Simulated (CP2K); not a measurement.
**CH5AlOSi (SMILES [CH2]1O[SiH2][AlH]1): PBE/DZVP-MOLOPT-SR-GTH (core potential)**

What is the vertical singlet–triplet gap of CH5AlOSi at PBE/DZVP-MOLOPT-SR-GTH (core potential)? 

The results are computed with CP2K 2026.2.

## (1) The molecule

CH5AlOSi has 9 atoms, charge 0, and is taken as a singlet. SMILES: `[CH2]1O[SiH2][AlH]1`. The shape is that of a PBE0-D4/def2-TZVP optimisation.

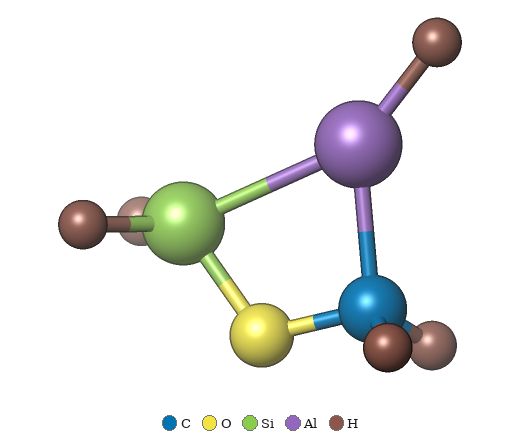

The structure, seen from a chosen angle (carbon blue, oxygen yellow, silicon green, aluminium purple, hydrogen brown).

## (2) A single-point energy at PBE/DZVP-MOLOPT-SR-GTH (core potential)

molecule.inp

```
&GLOBAL
 PROJECT_NAME molecule
 RUN_TYPE ENERGY
 PRINT_LEVEL MEDIUM
&END GLOBAL

&FORCE_EVAL
 METHOD QUICKSTEP
 &DFT
  BASIS_SET_FILE_NAME BASIS_MOLOPT
  POTENTIAL_FILE_NAME GTH_POTENTIALS
  &QS
   METHOD GPW
   EPS_DEFAULT 1.0E-10
  &END QS
  &MGRID
   CUTOFF 400
   REL_CUTOFF 50
   NGRIDS 4
  &END MGRID
  &POISSON
   PERIODIC NONE
   POISSON_SOLVER MULTIPOLE
  &END POISSON
  &SCF
   SCF_GUESS ATOMIC
   EPS_SCF 1.0E-06
   MAX_SCF 100
   ADDED_MOS 10
   &DIAGONALIZATION
    ALGORITHM STANDARD
   &END DIAGONALIZATION
   &MIXING
    METHOD BROYDEN_MIXING
    ALPHA 0.3
    NBUFFER 8
   &END MIXING
  &END SCF
  &XC
   &XC_FUNCTIONAL PBE
   &END XC_FUNCTIONAL
  &END XC
  &PRINT
   &MOMENTS
    PERIODIC F
    REFERENCE COM
    MAX_MOMENT 1
   &END MOMENTS
   &MO ON
    ENERGIES T
    OCCUPATION_NUMBERS T
    NDIGITS 6
    &EACH
     QS_SCF 0
    &END EACH
    ADD_LAST NUMERIC
   &END MO
   &HIRSHFELD OFF
   &END HIRSHFELD
  &END PRINT
 &END DFT
 &SUBSYS
  &CELL
   ABC 11 11.5 10.7
   PERIODIC NONE
  &END CELL
  &COORD
   C      5.028800     7.059800     4.264700
   O      5.959800     6.016000     3.895300
   Si     6.106500     4.813400     5.054000
   Al     4.479900     6.316600     6.039300
   H      4.248500     7.134900     3.498100
   H      5.552000     8.023300     4.275200
   H      7.516400     4.699000     5.533200
   H      5.761100     3.476700     4.484900
   H      3.483600     6.749700     7.201900
  &END COORD
  &KIND C
   BASIS_SET DZVP-MOLOPT-SR-GTH-q4
   POTENTIAL GTH-PBE-q4
  &END KIND
  &KIND O
   BASIS_SET DZVP-MOLOPT-SR-GTH-q6
   POTENTIAL GTH-PBE-q6
  &END KIND
  &KIND Si
   BASIS_SET DZVP-MOLOPT-SR-GTH-q4
   POTENTIAL GTH-PBE-q4
  &END KIND
  &KIND Al
   BASIS_SET DZVP-MOLOPT-SR-GTH-q3
   POTENTIAL GTH-PBE-q3
  &END KIND
  &KIND H
   BASIS_SET DZVP-MOLOPT-SR-GTH-q1
   POTENTIAL GTH-PBE-q1
  &END KIND
 &END SUBSYS
&END FORCE_EVAL
```

The run is started by

```sh
$ OMP_NUM_THREADS=1 cp2k.psmp molecule.inp > molecule.out
```

The program printed:

```text
CP2K| version string:                                       CP2K version 2026.2
[...]
 GLOBAL| Method name                                                        CP2K
[...]
 GLOBAL| Run type                                                         ENERGY
[...]
 DFT| Spin restricted Kohn-Sham (RKS) calculation                            RKS
 DFT| Multiplicity                                                             1
[...]
 DFT| Charge                                                                   0
[...]
 FUNCTIONAL| PBE:
 QS| Method:                                                                 GPW
[...]
 QS| Density cutoff [a.u.]:                                                200.0
[...]
 QS| Relative density cutoff [a.u.]:                                        25.0
[...]
                             - Atoms:                                          9
[...]
                             - Spherical basis functions:                     77
[...]
 Number of electrons:                                                         22
[...]
     1 NoMix/Diag. 0.30E+00    1.5     1.03234405       -29.9097250746 -2.99E+01
[...]
    21 Broy./Diag. 0.30E+00    2.0     0.00000047       -30.5807947805 -6.95E-06
  *** SCF run converged in    21 steps ***
[...]
  Overlap energy of the core charge distribution:               0.00000054485045
  Self energy of the core charge distribution:                -77.81347306372963
  Core Hamiltonian energy:                                     21.95374303637375
  Hartree energy:                                              34.26662173700458
  Exchange-correlation energy:                                 -8.98768703503629
  Total energy:                                               -30.58079478053713
[...]
                     Mulliken Population Analysis
 #  Atom  Element  Kind  Atomic population                           Net charge
       1     C        1          4.209331                             -0.209331
       2     O        2          6.334699                             -0.334699
       3     Si       3          3.982147                              0.017853
       4     Al       4          2.800088                              0.199912
       5     H        5          0.923563                              0.076437
       6     H        5          0.923716                              0.076284
       7     H        5          0.946183                              0.053817
       8     H        5          0.946228                              0.053772
       9     H        5          0.934045                              0.065955
 # Total charge                             22.000000                 -0.000000
[...]
  Dipole moment [Debye]
    X= -0.1250385E+01 Y=  0.6138566E+00 Z=  0.1405322E+01  Total=      1.9786899
 ENERGY| Total FORCE_EVAL ( QS ) energy [hartree]            -30.580794780537133
[...]
```

It took 42 s on 1 thread of Arm Neoverse V2, shared host; peak memory 1.8 GiB.

## (3) The triplet at the same level

molecule.xyz

```xyz
9

C     -0.309900     1.022500    -0.653500
O      0.621100    -0.021300    -1.022900
Si     0.767800    -1.223900     0.135800
Al    -0.858800     0.279300     1.121100
H     -1.090200     1.097600    -1.420100
H      0.213300     1.986000    -0.643000
H      2.177700    -1.338300     0.615000
H      0.422400    -2.560600    -0.433300
H     -1.855100     0.712400     2.283700
```

molecule.inp

```
&FORCE_EVAL
   METHOD Quickstep
   &DFT
      BASIS_SET_FILE_NAME BASIS_MOLOPT
      POTENTIAL_FILE_NAME GTH_POTENTIALS
      CHARGE 0
      MULTIPLICITY 3
      UKS T
      &QS
         METHOD GPW
         EPS_DEFAULT 1.0E-10
      &END QS
      &MGRID
         CUTOFF 400
         REL_CUTOFF 50
         NGRIDS 4
      &END MGRID
      ! isolated system
      &POISSON
         PERIODIC NONE
         POISSON_SOLVER MULTIPOLE
      &END POISSON
      &SCF
         SCF_GUESS ATOMIC
         EPS_SCF 1.0E-06
         MAX_SCF 30
         &OT ON
            MINIMIZER CG
            PRECONDITIONER FULL_ALL
         &END OT
         &OUTER_SCF
            EPS_SCF 1.0E-06
            MAX_SCF 10
         &END OUTER_SCF
      &END SCF
      &XC
         &XC_FUNCTIONAL PBE
         &END XC_FUNCTIONAL
      &END XC
      &PRINT
         &MOMENTS
            PERIODIC F
            REFERENCE COM
            MAX_MOMENT 1
         &END MOMENTS
         &MO_CUBES
            NLUMO 1
            NHOMO -1
            WRITE_CUBE F
         &END MO_CUBES
         &HIRSHFELD OFF
         &END HIRSHFELD
      &END PRINT
   &END DFT
   ! atoms, cell and kinds
   &SUBSYS
      ! box in angstrom
      &CELL
         ABC [angstrom] 11 11.5 10.7
         PERIODIC NONE
      &END CELL
      &TOPOLOGY
         COORD_FILE_NAME molecule.xyz
         COORD_FILE_FORMAT XYZ
         &CENTER_COORDINATES
         &END CENTER_COORDINATES
      &END TOPOLOGY
      &KIND C
         BASIS_SET DZVP-MOLOPT-SR-GTH-q4
         POTENTIAL GTH-PBE-q4
      &END KIND
      &KIND O
         BASIS_SET DZVP-MOLOPT-SR-GTH-q6
         POTENTIAL GTH-PBE-q6
      &END KIND
      &KIND Si
         BASIS_SET DZVP-MOLOPT-SR-GTH-q4
         POTENTIAL GTH-PBE-q4
      &END KIND
      &KIND Al
         BASIS_SET DZVP-MOLOPT-SR-GTH-q3
         POTENTIAL GTH-PBE-q3
      &END KIND
      &KIND H
         BASIS_SET DZVP-MOLOPT-SR-GTH-q1
         POTENTIAL GTH-PBE-q1
      &END KIND
   &END SUBSYS
&END FORCE_EVAL
&GLOBAL
   PROJECT molecule
   RUN_TYPE ENERGY
   PRINT_LEVEL MEDIUM
&END GLOBAL
```

The run is started by

```sh
$ OMP_NUM_THREADS=1 cp2k.psmp molecule.inp > molecule.out
```

The program printed, shortened:

```text
CP2K| version string:                                       CP2K version 2026.2
[...]
 GLOBAL| Method name                                                        CP2K
[...]
 GLOBAL| Run type                                                         ENERGY
[...]
 DFT| Spin unrestricted (spin-polarized) Kohn-Sham calculation               UKS
 DFT| Multiplicity                                                             3
[...]
 DFT| Charge                                                                   0
[...]
 FUNCTIONAL| PBE:
 QS| Method:                                                                 GPW
[...]
 QS| Density cutoff [a.u.]:                                                200.0
[...]
 QS| Relative density cutoff [a.u.]:                                        25.0
[...]
                             - Atoms:                                          9
[...]
                             - Spherical basis functions:                     77
[...]
 Number of electrons:                                                         12
[...]
     1 OT CG       0.15E+00    2.6     0.09463882       -28.4820525182 -2.85E+01
[...]
    10 OT CG       0.35E+00    2.9     0.00000085       -30.4744680037 -5.59E-10
  *** SCF run converged in    10 steps ***
[...]
  Overlap energy of the core charge distribution:               0.00000054485045
  Self energy of the core charge distribution:                -77.81347306372963
  Core Hamiltonian energy:                                     21.95307307587647
  Hartree energy:                                              34.33980120061263
  Exchange-correlation energy:                                 -8.95386976128760
  Total energy:                                               -30.47446800367768
[...]
                     Mulliken Population Analysis
 #  Atom  Element  Kind  Atomic population (alpha,beta) Net charge  Spin moment
       1     C        1         2.129461     2.042335    -0.171796     0.087126
       2     O        2         3.168355     3.141953    -0.310309     0.026402
       3     Si       3         2.246428     1.596732     0.156840     0.649695
       4     Al       4         2.069246     0.986460    -0.055706     1.082786
[...]
  Dipole moment [Debye]
    X=  0.6230569E+00 Y= -0.9955859E+00 Z=  0.1642629E+00  Total=      1.1859061
[...]
 HOMO - LUMO gap [eV] :    0.280092
 ENERGY| Total FORCE_EVAL ( QS ) energy [hartree]            -30.474468003677678
[...]
```

Run time: 3 min. Hardware: 1 thread of Arm Neoverse V2, shared host; peak memory 1.3 GiB.

## (4) Summary of results

Level: PBE/DZVP-MOLOPT-SR-GTH (core potential).

```
                                        quantity         value
                           singlet: total energy  -30.58079 Eh
                          singlet: dipole moment        1.98 D
                            singlet: HOMO energy      -5.80 eV
                            singlet: LUMO energy      -2.57 eV
                          singlet: HOMO–LUMO gap       3.23 eV
                           triplet: total energy  -30.47447 Eh
                          triplet: dipole moment        1.19 D
     triplet: HOMO energy (highest over α and β)      -3.22 eV
                                   triplet: ⟨S²⟩         2.006
vertical energy of the triplet above the singlet      2.893 eV
```

**Reading.** At this shape the triplet lies 2.89 eV (279 kJ/mol) above the singlet.
